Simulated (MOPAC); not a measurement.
Run report: C3H8S, geometry relaxation (part 1 of 2)

The run: geometry relaxation of C3H8S. Method and program: MNDO, closed shell (MOPAC 23.2.5).

The atoms were displaced at random from an optimised geometry.

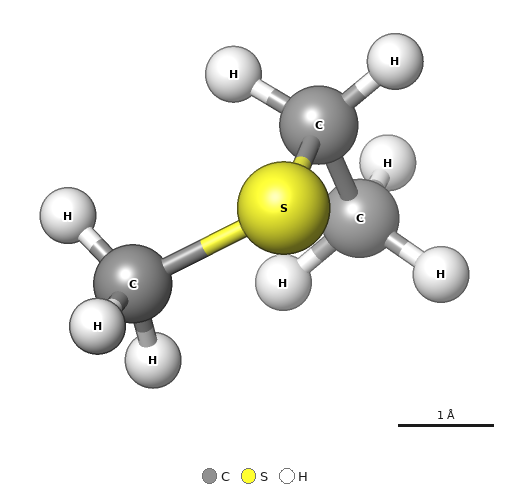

The structure as given in the input (ball-and-stick view, seen at a tilt). Bond lengths as drawn: C–C 1.53 Å, C–H 1.06 to 1.12 Å and C–S 1.83 Å.

Results in brief

| quantity | value |
| --- | --- |
| outcome | converged |
| total energy | −26.714311 hartree |
| dispersion energy | 0.000000 hartree |
| heat of formation | −22.68 kcal/mol |
| basis functions | 24 |
| largest force | 0.000 eV/Å |
| HOMO | −9.55 eV |
| LUMO | 1.75 eV |
| dipole moment | 1.57 D |
| hardware | 1 thread of Arm Neoverse V1, 24 GiB of memory available, shared host |
| peak memory | 0.07 GiB |

Remarks

MOPAC's energies along a path are heats of formation.

The input (calc.mop)
```
MNDO GNORM=0.02 MULLIK CYCLES=300 SINGLET DISP GRADIENTS AUX(PRECISION=6) THREADS=1
C3H8S

C     -0.711142 +1     1.338503 +1     0.196130 +1
C     -0.460204 +1     0.074252 +1     1.029072 +1
S      1.211919 +1    -0.594402 +1     0.729086 +1
C      0.999858 +1    -1.292484 +1    -0.947666 +1
H     -0.730190 +1     1.135437 +1    -0.875542 +1
H     -1.707244 +1     1.754918 +1     0.474735 +1
H      0.046392 +1     2.092699 +1     0.397252 +1
H     -1.181953 +1    -0.698509 +1     0.767729 +1
H     -0.475679 +1     0.301930 +1     2.080545 +1
H      0.154778 +1    -1.935407 +1    -0.975591 +1
H      0.890444 +1    -0.437855 +1    -1.659699 +1
H      1.903129 +1    -1.824486 +1    -1.173858 +1
```

Launch command:
```bash
mopac calc.mop
```

The program's output
```
MOPAC v23.2.5
MNDO CALCULATION RESULTS

 *  MNDO       - The MNDO Hamiltonian to be used
 *  SINGLET    - SPIN STATE DEFINED AS A SINGLET
 *  THREADS=1  - MULTI-THREADING NOT USED
 *  CYCLES=    - DO A MAXIMUM OF 300 STEPS
 *  GNORM      - EXIT WHEN GRADIENT NORM DROPS BELOW 0.020
 *  AUX        - OUTPUT AUXILIARY INFORMATION
 *  GRADIENTS  - ALL GRADIENTS TO BE PRINTED
 *  DISP       - PRINT DISPERSION AND HYDROGEN BOND ENERGIES
 *  MULLIK     - THE MULLIKEN ANALYSIS TO BE PERFORMED
MNDO GNORM=0.02 MULLIK CYCLES=300 SINGLET DISP GRADIENTS AUX(PRECISION=6) THREADS=1
 C3H8S

   ATOM   CHEMICAL          X               Y               Z
  NUMBER   SYMBOL      (ANGSTROMS)     (ANGSTROMS)     (ANGSTROMS)

     1       C         -0.71114200  *   1.33850300  *   0.19613000  *
     2       C         -0.46020400  *   0.07425200  *   1.02907200  *
     3       S          1.21191900  *  -0.59440200  *   0.72908600  *
     4       C          0.99985800  *  -1.29248400  *  -0.94766600  *
     5       H         -0.73019000  *   1.13543700  *  -0.87554200  *
     6       H         -1.70724400  *   1.75491800  *   0.47473500  *
     7       H          0.04639200  *   2.09269900  *   0.39725200  *
     8       H         -1.18195300  *  -0.69850900  *   0.76772900  *
     9       H         -0.47567900  *   0.30193000  *   2.08054500  *
    10       H          0.15477800  *  -1.93540700  *  -0.97559100  *
    11       H          0.89044400  *  -0.43785500  *  -1.65969900  *
    12       H          1.90312900  *  -1.82448600  *  -1.17385800  *

          CARTESIAN COORDINATES

    NO.       ATOM           X           Y           Z

     1         C         -0.7111      1.3385      0.1961
     2         C         -0.4602      0.0743      1.0291
     3         S          1.2119     -0.5944      0.7291
     4         C          0.9999     -1.2925     -0.9477
     5         H         -0.7302      1.1354     -0.8755
     6         H         -1.7072      1.7549      0.4747
     7         H          0.0464      2.0927      0.3973
     8         H         -1.1820     -0.6985      0.7677
     9         H         -0.4757      0.3019      2.0805
    10         H          0.1548     -1.9354     -0.9756
    11         H          0.8904     -0.4379     -1.6597
    12         H          1.9031     -1.8245     -1.1739

           Empirical Formula: C3 H8 S  =    12 atoms

      MOLECULAR POINT GROUP   :   C1

 SINGLET STATE CALCULATION

      RHF CALCULATION, NO. OF DOUBLY OCCUPIED LEVELS = 13

          Geometry optimization using EF

          DIAGONAL MATRIX USED AS START HESSIAN
```

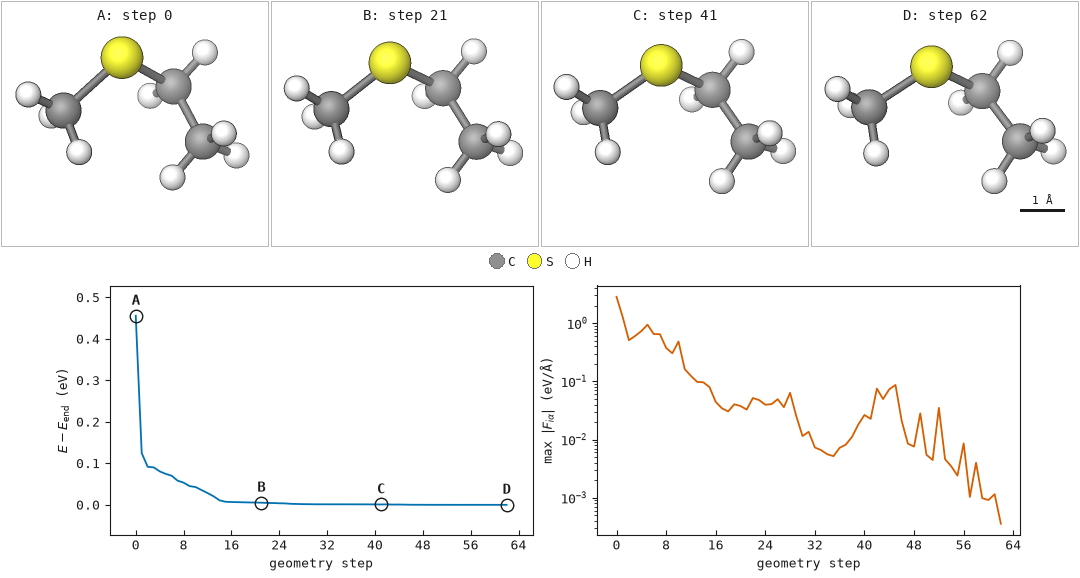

Frames of the relaxation (ball-and-stick view, seen at a tilt) above the curves, on which the letters mark them (steps are counted from 0).

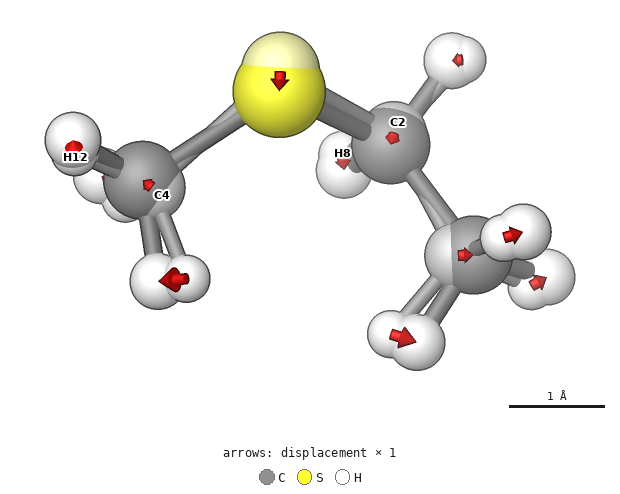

Start (faint) and end (solid) with the displacements as red arrows, at true length (ball-and-stick view, seen at a tilt). The two geometries are laid on each other by the best rigid fit. The largest moves after the best rigid fit, 0.35 Å, are those of H10 and H11. Largest moves by element: H 0.35 Å, S 0.21 Å, C 0.17 Å. Among the contacts that change: S3–C4 1.829 → 1.723 Å, C2–S3 1.826 → 1.734 Å, C4–H10 1.062 → 1.107 Å, C2–H9 1.076 → 1.113 Å. Among the angles that change: C2–S3–C4 100.6° → 109.5°, H8–C2–H9 112.0° → 106.6°, S3–C4–H11 107.7° → 112.5°. After 62 geometry steps the energy has fallen by 0.456 eV. Largest force component: 2.8 eV/Å at the start, 0.00036 eV/Å at the end. (Atoms are counted from 1 in the order of the input.)

```
 CYCLE:     1 TIME:   0.004 TIME LEFT:  2.00D  GRAD.:   155.400 HEAT: -12.16603
 CYCLE:     2 TIME:   0.004 TIME LEFT:  2.00D  GRAD.:    49.241 HEAT: -19.80444
 CYCLE:     3 TIME:   0.000 TIME LEFT:  2.00D  GRAD.:    25.577 HEAT: -20.56134
 CYCLE:     4 TIME:   0.004 TIME LEFT:  2.00D  GRAD.:    38.392 HEAT: -20.59352
 CYCLE:     5 TIME:   0.000 TIME LEFT:  2.00D  GRAD.:    33.363 HEAT: -20.81506
 CYCLE:     6 TIME:   0.000 TIME LEFT:  2.00D  GRAD.:    34.685 HEAT: -20.95549
 CYCLE:     7 TIME:   0.004 TIME LEFT:  2.00D  GRAD.:    31.696 HEAT: -21.05899
 CYCLE:     8 TIME:   0.000 TIME LEFT:  2.00D  GRAD.:    24.156 HEAT: -21.33364
 CYCLE:     9 TIME:   0.000 TIME LEFT:  2.00D  GRAD.:    21.900 HEAT: -21.44424
 CYCLE:    10 TIME:   0.004 TIME LEFT:  2.00D  GRAD.:    15.161 HEAT: -21.63608
 CYCLE:    11 TIME:   0.000 TIME LEFT:  2.00D  GRAD.:    19.247 HEAT: -21.68695
 CYCLE:    12 TIME:   0.004 TIME LEFT:  2.00D  GRAD.:    10.822 HEAT: -21.85613
 CYCLE:    13 TIME:   0.000 TIME LEFT:  2.00D  GRAD.:     7.034 HEAT: -22.01998
 CYCLE:    14 TIME:   0.000 TIME LEFT:  2.00D  GRAD.:     6.261 HEAT: -22.19909
 CYCLE:    15 TIME:   0.004 TIME LEFT:  2.00D  GRAD.:     5.701 HEAT: -22.42431
 CYCLE:    16 TIME:   0.000 TIME LEFT:  2.00D  GRAD.:     4.746 HEAT: -22.50557
 CYCLE:    17 TIME:   0.000 TIME LEFT:  2.00D  GRAD.:     3.110 HEAT: -22.51854
 CYCLE:    18 TIME:   0.004 TIME LEFT:  2.00D  GRAD.:     2.290 HEAT: -22.52768
 CYCLE:    19 TIME:   0.000 TIME LEFT:  2.00D  GRAD.:     1.884 HEAT: -22.53606
 CYCLE:    20 TIME:   0.000 TIME LEFT:  2.00D  GRAD.:     2.020 HEAT: -22.54341
 CYCLE:    21 TIME:   0.004 TIME LEFT:  2.00D  GRAD.:     1.997 HEAT: -22.54907
 CYCLE:    22 TIME:   0.000 TIME LEFT:  2.00D  GRAD.:     1.817 HEAT: -22.55695
 CYCLE:    23 TIME:   0.004 TIME LEFT:  2.00D  GRAD.:     2.355 HEAT: -22.57045
 CYCLE:    24 TIME:   0.000 TIME LEFT:  2.00D  GRAD.:     1.863 HEAT: -22.57629
 CYCLE:    25 TIME:   0.000 TIME LEFT:  2.00D  GRAD.:     1.980 HEAT: -22.58997
 CYCLE:    26 TIME:   0.004 TIME LEFT:  2.00D  GRAD.:     2.101 HEAT: -22.59744
 CYCLE:    27 TIME:   0.000 TIME LEFT:  2.00D  GRAD.:     2.491 HEAT: -22.62065
 CYCLE:    28 TIME:   0.000 TIME LEFT:  2.00D  GRAD.:     1.889 HEAT: -22.62843
 CYCLE:    29 TIME:   0.004 TIME LEFT:  2.00D  GRAD.:     2.595 HEAT: -22.63687
 CYCLE:    30 TIME:   0.000 TIME LEFT:  2.00D  GRAD.:     1.370 HEAT: -22.64102
 CYCLE:    31 TIME:   0.000 TIME LEFT:  2.00D  GRAD.:     0.766 HEAT: -22.64516
 CYCLE:    32 TIME:   0.004 TIME LEFT:  2.00D  GRAD.:     0.669 HEAT: -22.64652
 CYCLE:    33 TIME:   0.000 TIME LEFT:  2.00D  GRAD.:     0.405 HEAT: -22.64700
 CYCLE:    34 TIME:   0.000 TIME LEFT:  2.00D  GRAD.:     0.269 HEAT: -22.64713
 CYCLE:    35 TIME:   0.004 TIME LEFT:  2.00D  GRAD.:     0.251 HEAT: -22.64723
 CYCLE:    36 TIME:   0.000 TIME LEFT:  2.00D  GRAD.:     0.333 HEAT: -22.64739
 CYCLE:    37 TIME:   0.000 TIME LEFT:  2.00D  GRAD.:     0.426 HEAT: -22.64760
 CYCLE:    38 TIME:   0.004 TIME LEFT:  2.00D  GRAD.:     0.511 HEAT: -22.64809
 CYCLE:    39 TIME:   0.000 TIME LEFT:  2.00D  GRAD.:     0.627 HEAT: -22.64882
 CYCLE:    40 TIME:   0.000 TIME LEFT:  2.00D  GRAD.:     0.837 HEAT: -22.65016
 CYCLE:    41 TIME:   0.004 TIME LEFT:  2.00D  GRAD.:     1.373 HEAT: -22.65235
 CYCLE:    42 TIME:   0.000 TIME LEFT:  2.00D  GRAD.:     1.252 HEAT: -22.65471
 CYCLE:    43 TIME:   0.004 TIME LEFT:  2.00D  GRAD.:     4.004 HEAT: -22.65078
 CYCLE:    44 TIME:   0.004 TIME LEFT:  2.00D  GRAD.:     3.098 HEAT: -22.66203
 CYCLE:    45 TIME:   0.000 TIME LEFT:  2.00D  GRAD.:     4.376 HEAT: -22.65938
 CYCLE:    46 TIME:   0.008 TIME LEFT:  2.00D  GRAD.:     4.183 HEAT: -22.66454
 CYCLE:    47 TIME:   0.000 TIME LEFT:  2.00D  GRAD.:     1.166 HEAT: -22.67143
 CYCLE:    48 TIME:   0.000 TIME LEFT:  2.00D  GRAD.:     0.591 HEAT: -22.67219
 CYCLE:    49 TIME:   0.004 TIME LEFT:  2.00D  GRAD.:     0.430 HEAT: -22.67334
 CYCLE:    50 TIME:   0.000 TIME LEFT:  2.00D  GRAD.:     1.408 HEAT: -22.67419
 CYCLE:    51 TIME:   0.000 TIME LEFT:  2.00D  GRAD.:     0.348 HEAT: -22.67517
 CYCLE:    52 TIME:   0.004 TIME LEFT:  2.00D  GRAD.:     0.260 HEAT: -22.67555
 CYCLE:    53 TIME:   0.000 TIME LEFT:  2.00D  GRAD.:     1.925 HEAT: -22.67360
 CYCLE:    54 TIME:   0.004 TIME LEFT:  2.00D  GRAD.:     0.255 HEAT: -22.67597
 CYCLE:    55 TIME:   0.000 TIME LEFT:  2.00D  GRAD.:     0.155 HEAT: -22.67596
 CYCLE:    56 TIME:   0.004 TIME LEFT:  2.00D  GRAD.:     0.114 HEAT: -22.67590
 CYCLE:    57 TIME:   0.000 TIME LEFT:  2.00D  GRAD.:     0.445 HEAT: -22.67536
 CYCLE:    58 TIME:   0.000 TIME LEFT:  2.00D  GRAD.:     0.061 HEAT: -22.67585
 CYCLE:    59 TIME:   0.004 TIME LEFT:  2.00D  GRAD.:     0.249 HEAT: -22.67593
 CYCLE:    60 TIME:   0.000 TIME LEFT:  2.00D  GRAD.:     0.050 HEAT: -22.67598
 CYCLE:    61 TIME:   0.000 TIME LEFT:  2.00D  GRAD.:     0.048 HEAT: -22.67584
 CYCLE:    62 TIME:   0.004 TIME LEFT:  2.00D  GRAD.:     0.058 HEAT: -22.67577
 CYCLE:    63 TIME:   0.000 TIME LEFT:  2.00D  GRAD.:     0.020 HEAT: -22.67583

     GRADIENT =  0.01982 IS LESS THAN CUTOFF =  0.02000

 -------------------------------------------------------------------------------
 MNDO GNORM=0.02 MULLIK CYCLES=300 SINGLET DISP GRADIENTS AUX(PRECISION=6) THREADS=1
 C3H8S

     GEOMETRY OPTIMISED USING EIGENVECTOR FOLLOWING (EF).
     SCF FIELD WAS ACHIEVED

                              MNDO CALCULATION

          FINAL HEAT OF FORMATION =        -22.67583 KCAL/MOL =     -94.87567 KJ/MOL

          TOTAL ENERGY            =     -16763.48330 KCAL/MOL = ELECTRONIC ENERGY + CORE-CORE REPULSION
          ENERGY OF ATOMS         =      16740.80747 KCAL/MOL
                              SUM =        -22.67583 KCAL/MOL
          DISPERSION ENERGY       =          0.00000 KCAL/MOL
                              SUM =        -22.67583 KCAL/MOL = FINAL HEAT OF FORMATION

          TOTAL ENERGY            =       -726.93344 EV
          ELECTRONIC ENERGY       =      -2426.84816 EV
          CORE-CORE REPULSION     =       1699.91472 EV
          COSMO AREA              =        119.36 SQUARE ANGSTROMS
          COSMO VOLUME            =        106.98 CUBIC ANGSTROMS

          GRADIENT NORM           =          0.01982          =       0.00572 PER ATOM
          IONIZATION POTENTIAL    =          9.547808 EV
          HOMO LUMO ENERGIES (EV) =         -9.548  1.750
          NO. OF FILLED LEVELS    =         13
          MOLECULAR WEIGHT        =         76.1562         POINT GROUP:  C1

          MOLECULAR DIMENSIONS (Angstroms)

            Atom       Atom       Distance
            H    12    H     6     5.56767
            H    11    H     9     3.13640
            H    10    H     7     3.00374

          SCF CALCULATIONS        =         76

          WALL-CLOCK TIME         =      0.109 SECONDS
          COMPUTATION TIME        =      0.106 SECONDS

       FINAL  POINT  AND  DERIVATIVES

   PARAMETER     ATOM    TYPE            VALUE        GRADIENT
      1          1  C    CARTESIAN X    -0.748859     -0.002092  KCAL/ANGSTROM
      2          1  C    CARTESIAN Y     1.448762      0.000813  KCAL/ANGSTROM
      3          1  C    CARTESIAN Z     0.314939      0.001917  KCAL/ANGSTROM
      4          2  C    CARTESIAN X    -0.440880      0.002278  KCAL/ANGSTROM
      5          2  C    CARTESIAN Y     0.090788      0.000647  KCAL/ANGSTROM
      6          2  C    CARTESIAN Z     0.941583     -0.001899  KCAL/ANGSTROM
      7          3  S    CARTESIAN X     1.134612      0.003938  KCAL/ANGSTROM
      8          3  S    CARTESIAN Y    -0.546178      0.003976  KCAL/ANGSTROM
      9          3  S    CARTESIAN Z     0.594459     -0.000212  KCAL/ANGSTROM
     10          4  C    CARTESIAN X     1.089682     -0.000849  KCAL/ANGSTROM
     11          4  C    CARTESIAN Y    -1.414884      0.000959  KCAL/ANGSTROM
     12          4  C    CARTESIAN Z    -0.892525      0.000512  KCAL/ANGSTROM
     13          5  H    CARTESIAN X    -0.781564      0.001058  KCAL/ANGSTROM
     14          5  H    CARTESIAN Y     1.392727      0.000448  KCAL/ANGSTROM
     15          5  H    CARTESIAN Z    -0.791788     -0.001195  KCAL/ANGSTROM
     16          6  H    CARTESIAN X    -1.738666      0.001088  KCAL/ANGSTROM
     17          6  H    CARTESIAN Y     1.812987     -0.001878  KCAL/ANGSTROM
     18          6  H    CARTESIAN Z     0.660049     -0.000555  KCAL/ANGSTROM
     19          7  H    CARTESIAN X     0.007252     -0.002937  KCAL/ANGSTROM
     20          7  H    CARTESIAN Y     2.208696      0.001905  KCAL/ANGSTROM
     21          7  H    CARTESIAN Z     0.596534      0.002104  KCAL/ANGSTROM
     22          8  H    CARTESIAN X    -1.228583     -0.001099  KCAL/ANGSTROM
     23          8  H    CARTESIAN Y    -0.639928     -0.001778  KCAL/ANGSTROM
     24          8  H    CARTESIAN Z     0.656867     -0.001338  KCAL/ANGSTROM
     25          9  H    CARTESIAN X    -0.476160     -0.003638  KCAL/ANGSTROM
     26          9  H    CARTESIAN Y     0.179091     -0.001586  KCAL/ANGSTROM
     27          9  H    CARTESIAN Z     2.050292      0.002268  KCAL/ANGSTROM
     28         10  H    CARTESIAN X     0.358980      0.006428  KCAL/ANGSTROM
     29         10  H    CARTESIAN Y    -2.246255     -0.006410  KCAL/ANGSTROM
     30         10  H    CARTESIAN Z    -0.871838      0.006204  KCAL/ANGSTROM
     31         11  H    CARTESIAN X     0.848419     -0.008225  KCAL/ANGSTROM
     32         11  H    CARTESIAN Y    -0.765032     -0.003574  KCAL/ANGSTROM
     33         11  H    CARTESIAN Z    -1.755399     -0.003703  KCAL/ANGSTROM
     34         12  H    CARTESIAN X     2.099421      0.004050  KCAL/ANGSTROM
     35         12  H    CARTESIAN Y    -1.840709      0.006479  KCAL/ANGSTROM
     36         12  H    CARTESIAN Z    -1.048332     -0.004102  KCAL/ANGSTROM

   ATOM   CHEMICAL          X               Y               Z
  NUMBER   SYMBOL      (ANGSTROMS)     (ANGSTROMS)     (ANGSTROMS)

     1       C         -0.74885933  *   1.44876210  *   0.31493919  *
     2       C         -0.44087992  *   0.09078810  *   0.94158302  *
     3       S          1.13461163  *  -0.54617826  *   0.59445925  *
     4       C          1.08968217  *  -1.41488429  *  -0.89252532  *
     5       H         -0.78156391  *   1.39272747  *  -0.79178786  *
     6       H         -1.73866562  *   1.81298740  *   0.66004867  *
     7       H          0.00725189  *   2.20869623  *   0.59653432  *
     8       H         -1.22858278  *  -0.63992806  *   0.65686713  *
     9       H         -0.47616011  *   0.17909108  *   2.05029190  *
    10       H          0.35897988  *  -2.24625525  *  -0.87183818  *
    11       H          0.84841861  *  -0.76503247  *  -1.75539880  *
    12       H          2.09942125  *  -1.84070908  *  -1.04833186  *

                             CARTESIAN COORDINATES

   1    C       -0.748859327     1.448762102     0.314939187
   2    C       -0.440879916     0.090788105     0.941583024
   3    S        1.134611629    -0.546178263     0.594459254
   4    C        1.089682169    -1.414884294    -0.892525323
   5    H       -0.781563908     1.392727474    -0.791787857
   6    H       -1.738665621     1.812987400     0.660048672
   7    H        0.007251891     2.208696231     0.596534319
   8    H       -1.228582780    -0.639928059     0.656867134
   9    H       -0.476160115     0.179091082     2.050291896
  10    H        0.358979882    -2.246255253    -0.871838179
  11    H        0.848418605    -0.765032468    -1.755398797
  12    H        2.099421246    -1.840709082    -1.048331860

           Empirical Formula: C3 H8 S  =    12 atoms

      MOLECULAR POINT GROUP   :   C1

                  EIGENVALUES
 -35.83156 -31.55706 -25.69355 -19.54970 -15.82614 -15.45294 -14.90413 -14.33589
 -13.89863 -13.40865 -12.77534 -11.37307  -9.54781   1.74980   2.48758   3.37261
   3.68302   3.75410   3.86419   4.09886   4.33125   5.06702   5.18763   5.54029

              NET ATOMIC CHARGES AND DIPOLE CONTRIBUTIONS

  ATOM NO.   TYPE          CHARGE      No. of ELECS.   s-Pop       p-Pop
    1          C           0.024980        3.9750     1.22013     2.75489
    2          C          -0.093710        4.0937     1.24168     2.85203
    3          S           0.019805        5.9802     1.81449     4.16571
    4          C          -0.047657        4.0477     1.24292     2.80473
    5          H          -0.003426        1.0034     1.00343
    6          H          -0.000682        1.0007     1.00068
    7          H           0.009203        0.9908     0.99080
    8          H           0.014977        0.9850     0.98502
    9          H           0.036894        0.9631     0.96311
   10          H           0.004693        0.9953     0.99531
   11          H           0.004764        0.9952     0.99524
   12          H           0.030159        0.9698     0.96984
 DIPOLE           X         Y         Z       TOTAL
 POINT-CHG.     0.145     0.125     0.111     0.221
 HYBRID        -1.430    -0.247    -1.010     1.768
 SUM           -1.285    -0.123    -0.899     1.574

          ATOMIC ORBITAL ELECTRON POPULATIONS
```
